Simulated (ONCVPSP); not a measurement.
# An ONCV potential for Cu, from input to tests

Task: generate the file, and judge it by its errors in other configurations, its logarithmic derivatives, its ghosts and its cutoff.

The numbers are computed with ONCVPSP 4.0.1.1 (patched build) (LDA (Perdew-Wang 92), scalar-relativistic, spin-unpolarised reference atom).

## (1) The atom and the settings

The settings as typed:

```json
{"element": "copper (Cu, Z = 29)", "type": "optimised norm-conserving Vanderbilt (ONCV)", "frozen core": "[Ne]", "valence charge": "19", "reference configuration": "3s2 3p6 3d10 4s0.5 4p0.5", "partial waves": "3s+4s: rc 1.00 bohr, ncon 5, nbas 8, qcut 14.5 1/bohr, 2 projectors; 3p+4p: rc 1.10 bohr, ncon 4, nbas 7, qcut 15.4 1/bohr, 2 projectors; 3d: rc 1.20 bohr, ncon 4, nbas 9, qcut 13.6 1/bohr, 2 projectors, debl 2.5 Ha", "local potential": "polynomial inside 0.65 bohr (lpopt 4, dvloc0 2 Ha)", "core correction": "not asked for"}
```

The nodes and maxima of the atom's own shells, from an earlier all-electron run, set the scale for the radii.

All-electron outer shells of the reference configuration (LDA (PZ), scalar-relativistic, ld1.x):

```
shell  level (eV)  outermost node (bohr)  outermost maximum (bohr)
   2s    -1061.45                   0.07                      0.20
   2p     -917.49                      –                      0.16
   3s     -115.27                   0.29                      0.61
   3p      -73.16                   0.26                      0.62
   3d       -6.44                      –                      0.60
   4s       -5.66                   0.89                      2.21
   4p       -1.41                   0.97                      3.39
```

## (2) Generating the potential

File Cu.dat:

```
# ATOM AND REFERENCE CONFIGURATION
# atsym  z   nc   nv     iexc    psfile
  Cu 29.00    3    5  -001012      upf
#
#   n    l    f
    1    0    2.00
    2    0    2.00
    2    1    6.00
    3    0    2.00
    3    1    6.00
    3    2   10.00
    4    0    0.50
    4    1    0.50
#
# PSEUDOPOTENTIAL AND OPTIMIZATION
# lmax
    2
#
#   l,   rc,      ep,       ncon, nbas, qcut
    0    1.00    0.00    5    8   14.50
    1    1.10    0.00    4    7   15.40
    2    1.20    0.00    4    9   13.60
#
# LOCAL POTENTIAL
# lloc, lpopt,  rc(5),   dvloc0
    4    4    0.65    2.00
#
# VANDERBILT-KLEINMAN-BYLANDER PROJECTORs
# l, nproj, debl
    0    2    3.10
    1    2    2.80
    2    2    2.50
#
# MODEL CORE CHARGE
# icmod, fcfact, rcfact
    0    0.00    0.00
#
# LOG DERIVATIVE ANALYSIS
# epsh1, epsh2, depsh
   -6.00    5.00    0.04
#
# OUTPUT GRID
# rlmax, drl
    6.00    0.01
#
# TEST CONFIGURATIONS
# ncnf
    4
# nvcnf
#   n    l    f
    5
    3    0    2.00
    3    1    6.00
    3    2   10.00
    4    0    1.00
    4    1    0.00
#
    5
    3    0    2.00
    3    1    6.00
    3    2   10.00
    4    0    0.00
    4    1    0.00
#
    5
    3    0    2.00
    3    1    6.00
    3    2    9.00
    4    0    0.00
    4    1    0.00
#
    5
    3    0    2.00
    3    1    6.00
    3    2    9.00
    4    0    1.00
    4    1    1.00
#
```

Launch:

```console
oncvpsp.x < Cu.dat > Cu.out
```

The output, Cu.out (without the consistency checks and plot data):

```text
ONCVPSP  (Optimized Norm-Conservinng Vanderbilt PSeudopotential)
scalar-relativistic version 4.0.1.1, modified

#   n    l    f        energy (Ha)
    1    0    2.00    -3.2466118E+02
    2    0    2.00    -3.9007203E+01
    2    1    6.00    -3.3716718E+01
    3    0    2.00    -4.2362965E+00
    3    1    6.00    -2.6887553E+00
    3    2   10.00    -2.3677015E-01
    4    0    0.50    -2.0797491E-01
    4    1    0.50    -5.1670966E-02

Reference configufation results
  iterations    36
  all-electron total energy (Ha)   -1.65218724D+03

Begin loop to  construct optimized pseudo wave functions
and semi-local pseudopoentials for all angular momenta

Calculating optimized projector #   1

 for l=   0

    Fraction of norm inside rc  0.861885
    Optimizing pswf for qcut=  14.49 a_B^-1,  ecut= 105.02 Ha
    Residual kinetic energy error=  2.50D-06 Ha

    Energy error per electron        Cutoff
         Ha          eV             Ha
         0.01000     0.27211       61.35
         0.00100     0.02721       76.71
         0.00010     0.00272       88.74
         0.00001     0.00027       98.55

Calculating optimized projector #   2

 for l=   0

    Fraction of norm inside rc  0.024645
    Optimizing pswf for qcut=  14.49 a_B^-1,  ecut= 105.02 Ha
    Residual kinetic energy error=  2.99D-07 Ha

    Energy error per electron        Cutoff
         Ha          eV             Ha
         0.01000     0.27211       40.38
         0.00100     0.02721       61.01
         0.00010     0.00272       77.19
         0.00001     0.00027       89.89

Calculating optimized projector #   1

 for l=   1

    Fraction of norm inside rc  0.873489
    Optimizing pswf for qcut=  15.41 a_B^-1,  ecut= 118.72 Ha
    Residual kinetic energy error=  3.88D-08 Ha

    Energy error per electron        Cutoff
         Ha          eV             Ha
         0.01000     0.27211       36.82
         0.00100     0.02721       46.81
         0.00010     0.00272       55.23
         0.00001     0.00027       63.94

Calculating optimized projector #   2

 for l=   1

    Fraction of norm inside rc  0.008790
    Optimizing pswf for qcut=  15.41 a_B^-1,  ecut= 118.72 Ha
    Residual kinetic energy error=  4.30D-10 Ha

    Energy error per electron        Cutoff
         Ha          eV             Ha
         0.01000     0.27211       18.21
         0.00100     0.02721       30.20
         0.00010     0.00272       40.83
         0.00001     0.00027       50.15

   Wellstate for l =  2  n =  5
     eigenvalue =   2.2632
     asymptotic potential =   2.7632
     half-point radius =  3.3023

Calculating optimized projector #   1

 for l=   2

    Fraction of norm inside rc  0.706966
    Optimizing pswf for qcut=  13.61 a_B^-1,  ecut=  92.65 Ha
    Residual kinetic energy error=  8.55D-06 Ha

    Energy error per electron        Cutoff
         Ha          eV             Ha
         0.01000     0.27211       60.16
         0.00100     0.02721       71.25
         0.00010     0.00272       80.04
         0.00001     0.00027       90.53

Calculating optimized projector #   2

 for l=   2

    Fraction of norm inside rc  0.063031
    Optimizing pswf for qcut=  13.61 a_B^-1,  ecut=  92.65 Ha
    Residual kinetic energy error=  2.59D-06 Ha

    Energy error per electron        Cutoff
         Ha          eV             Ha
         0.01000     0.27211       56.06
         0.00100     0.02721       69.76
         0.00010     0.00272       79.85
         0.00001     0.00027       88.12

Construct Vanderbilt / Kleinmman-Bylander projectors

B matrix Hermiticity error, ll=   0
   1   2    4.5668E-04

  Orthonormal projector coefficients  2.7612E+01  2.4449E+00

B matrix Hermiticity error, ll=   1
   1   2    1.4962E-04

  Orthonormal projector coefficients  6.3335E+00  1.6088E+00

B matrix Hermiticity error, ll=   2
   1   2   -2.6446E-04

  Orthonormal projector coefficients -8.5712E+00 -2.8867E+00

Pseudoatom total energy -194.053849

Diagnostic tests using Vanderbilt-Kleinman-Bylander pseudopotentials
  1 or more projectors used as specified by nproj input data

   l    rcore       rmatch      e in        delta e   norm test  slope test

   0   1.0029254   1.0333764  -4.2362965   0.0000042   1.0002301   1.0002410
   0   1.0029254   1.0333764  -0.2079749   0.0000101   1.0001079   1.0000829

   1   1.1036626   1.1371722  -2.6887553   0.0000021   1.0002000   1.0002208
   1   1.1036626   1.1371722  -0.0516710   0.0000031   1.0001149   1.0000898

   2   1.2000741   1.2365110  -0.2367701  -0.0000043   1.0001268   1.0001327
   2   1.2000741   1.2365110   2.2632299   0.0000334   1.0003225   1.0003225

 Testing for bound ghosts
   n   l    E NL Schr. Eq   E Basis Diag.   E Cutoff

   1   0       -4.236292       -4.236243    261.62
   2   0       -0.207965        0.217226    261.62

   2   1       -2.688753       -2.688663    183.29
   3   1       -0.051668        0.450099    183.29

   3   2       -0.236774       -0.227442    307.69

 Testing for highly-localized positive-energy ghosts
       l    <radius>/rc     E Basis Diag.   E Cutoff

Test configuration 0

   n   l     f        eae           eps        diff
   1   0  2.0000 -324.66117677
   2   0  2.0000  -39.00720299
   2   1  6.0000  -33.71671842
   3   0  2.0000   -4.23629649   -4.23629230    4.19D-06
   3   1  6.0000   -2.68875534   -2.68875326    2.08D-06
   3   2 10.0000   -0.23677015   -0.23677443   -4.28D-06
   4   0  0.5000   -0.20797491   -0.20796476    1.01D-05
   4   1  0.5000   -0.05167097   -0.05166785    3.12D-06

    Total energies and differences
      AE_ref= -1.65218724D+03  AE_tst= -1.65218724D+03  dif=  0.00D+00
      PS_ref= -1.94053849D+02  PS_tst= -1.94053849D+02  dif= -1.42D-13
      PSP excitation error=  1.42D-13

Test configuration 1

   n   l     f        eae           eps        diff
   1   0  2.0000 -324.61996195
   2   0  2.0000  -38.96871653
   2   1  6.0000  -33.67802090
   3   0  2.0000   -4.19494765   -4.19512867   -1.81D-04
   3   1  6.0000   -2.64713068   -2.64733077   -2.00D-04
   3   2 10.0000   -0.19566612   -0.19564433    2.18D-05
   4   0  1.0000   -0.17853985   -0.17856526   -2.54D-05

    Total energies and differences
      AE_ref= -1.65218724D+03  AE_tst= -1.65226354D+03  dif= -7.63D-02
      PS_ref= -1.94053849D+02  PS_tst= -1.94130129D+02  dif= -7.63D-02
      PSP excitation error= -1.21D-05

Test configuration 2

   n   l     f        eae           eps        diff
   1   0  2.0000 -324.93950587
   2   0  2.0000  -39.27851046
   2   1  6.0000  -33.98869132
   3   0  2.0000   -4.51415194   -4.51371981    4.32D-04
   3   1  6.0000   -2.96742625   -2.96694783    4.78D-04
   3   2 10.0000   -0.51474213   -0.51479598   -5.39D-05

    Total energies and differences
      AE_ref= -1.65218724D+03  AE_tst= -1.65195377D+03  dif=  2.33D-01
      PS_ref= -1.94053849D+02  PS_tst= -1.93820432D+02  dif=  2.33D-01
      PSP excitation error=  5.40D-05

Test configuration 3

psatom: WARNING lschvkbb convergence error n,l,iter=   3   1   4
ea(ii),et,emin,emax -5.627336E-02 -6.190070E-02 -6.190070E-02 -6.190070E-02
run_config: WARNING for fully non-local PS atom, stg. 1
 WARNING no output for configuration 4

Test configuration 4

   n   l     f        eae           eps        diff
   1   0  2.0000 -324.88816512
   2   0  2.0000  -39.25427274
   2   1  6.0000  -33.96159355
   3   0  2.0000   -4.46515840   -4.46566727   -5.09D-04
   3   1  6.0000   -2.91295545   -2.91359554   -6.40D-04
   3   2  9.0000   -0.43497308   -0.43434737    6.26D-04
   4   0  1.0000   -0.27092624   -0.27106216   -1.36D-04
   4   1  1.0000   -0.08295771   -0.08298665   -2.89D-05

    Total energies and differences
      AE_ref= -1.65218724D+03  AE_tst= -1.65200840D+03  dif=  1.79D-01
      PS_ref= -1.94053849D+02  PS_tst= -1.93875286D+02  dif=  1.79D-01
      PSP excitation error=  2.76D-04
```

It took 5.8 s on 1 thread of Neoverse-N1, shared host.

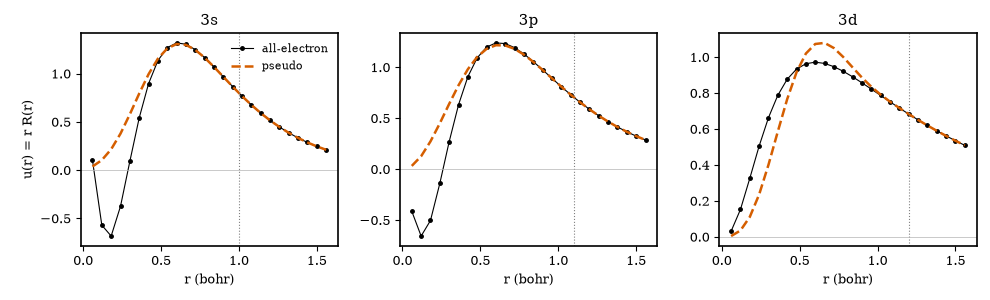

All-electron and pseudo partial waves (3s, 3p, 3d), with the matching radii dotted. The curves join 26 sampled radii, too few to resolve the innermost nodes.

## (3) The configuration tests of the same run

1 test gave no usable energy difference (3s2 3p6 3d9 4s0 4p0).

The tests as a table, with energies relative to 3s2 3p6 3d10 4s0.5 4p0.5.

| valence configuration | charge | ΔE all-electron (eV) | error AE − PS (meV) |
| --- | --- | --- | --- |
| 3s2 3p6 3d10 4s1 4p0 | 0 | -2.076 | -0.3 |
| 3s2 3p6 3d10 4s0 4p0 | +1 | 6.353 | +1.5 |
| 3s2 3p6 3d9 4s1 4p1 | 0 | 4.866 | +7.5 |

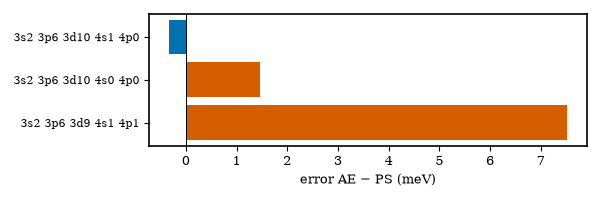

Error of the potential in each test configuration.

## (4) Logarithmic derivatives

Taken from the files of the generation run. The phase is arctan(r·R′/R) of the radial function R, unwrapped, with energies in Ha. A pole is an energy at which the radial function vanishes at the test radius. The pseudo phase is shifted by a multiple of π to meet the all-electron one at the reference energy. Levels narrower than the energy grid can be missing from the poles. The last column is the largest difference on the grid between −0.5 and +0.5 Ha.

```tsv
channel	radius (bohr)	reference (Ha)	poles AE	poles PS	window around the reference with phases within 0.05 rad (Ha)	largest difference near zero (rad)
s	1.01	-0.21	-2.21	-2.21	the whole range	0.000
p	1.12	-0.05	-1.35	-1.35	the whole range	0.000
d	1.21	-0.24	0.86	0.86	the whole range	0.000
```

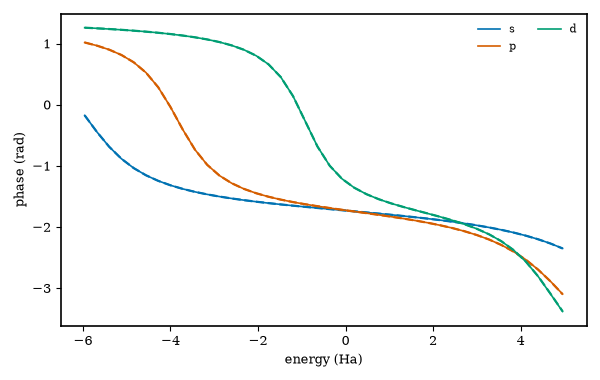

Phases by channel: all-electron solid, pseudo dashed.

## (5) Plane-wave cutoff and ghosts

From the same output: the cutoffs (Ha) at which the residual kinetic energy of the hardest occupied pseudo-wave falls to 1 and 0.1 mHa per electron are 77 Ha and 89 Ha.

The program's own ghost test: no bound ghost flagged; no localised positive-energy state flagged.

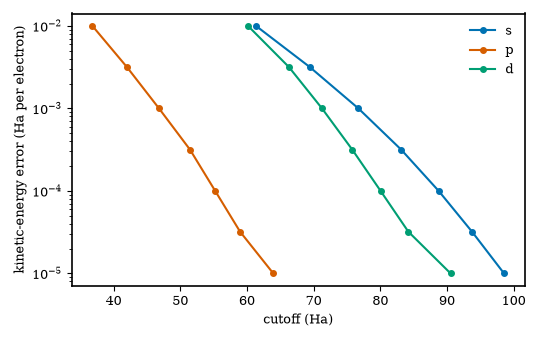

Convergence profile of the first projector's wave in each channel.

## (6) Summary of results

| quantity | value |
| --- | --- |
| cutoffs for 1 and 0.1 mHa per electron, occupied waves | 77 Ha and 89 Ha |
| bound ghosts | none found |
| GHOST(+) flags | none at low energy |
| largest test error (AE − PS) | +7.5 meV, for 3s2 3p6 3d9 4s1 4p1 (1 test unsolved) |
| largest phase difference near zero energy, channels read | 0.000 rad |

In words: The worst unpolarised test, 3s2 3p6 3d9 4s1 4p1, is off by 7.5 meV on 4.9 eV; by total energies transferability rates as good where solved. Of the tests 1 gave no usable energy difference, which is a warning in itself. The potential is very hard: the looser tolerance needs 77 Ha. It is free of bound ghosts as far as tested. Near zero energy the phases of the channels with partial waves agree within 0.001 rad. These are tests on the free atom; a crystal test is still owed.
